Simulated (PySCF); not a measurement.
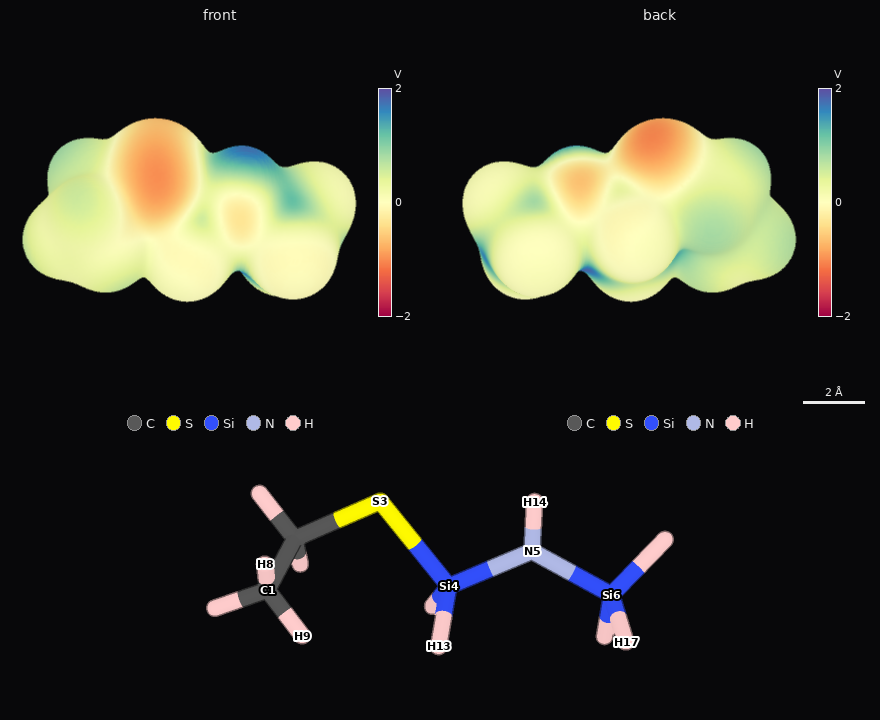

Figure 1: C₂H₁₁NSSi₂. The electrostatic potential painted on the density surface at 0.002 e/bohr³, seen from the front and from behind; red is negative and blue positive. The bare structure is drawn below in the same view.

Geometry: GFN2-xTB.

The calculation used B3LYP/def2-SVPD, SCF density, gas phase in PySCF 2.14.0.

```xyz
17

C    -3.0188   -0.3507    0.4153
C    -2.3563    0.9009   -0.1249
S    -0.7812    1.2747    0.7212
Si    0.5291   -0.1026   -0.2592
N     2.0930    0.3486    0.2809
Si    3.5922   -0.4387   -0.0826
H    -3.9839   -0.4962   -0.0666
H    -3.1741   -0.2577    1.4874
H    -2.4009   -1.2257    0.2286
H    -2.9847    1.7738    0.0471
H    -2.1501    0.8158   -1.1911
H     0.3783    0.0817   -1.7022
H     0.1978   -1.4783    0.1144
H     2.1244    1.0784    0.9735
H     3.5846   -0.7039   -1.5193
H     4.6399    0.4961    0.3180
H     3.7036   -1.7042    0.6486
```

**Where is the surface potential most negative and most positive?**

The most negative region (about −1.0 V) lies over S3, the most positive (about +1.7 V) over Si4, Si6 and H14.

Timing: the TDDFT B3LYP/def2-SVPD run behind this (17 atoms in its input) took 53 s on one thread of Arm Neoverse V1, with a peak memory of 0.88 GiB. The host was shared, so the time is rough.
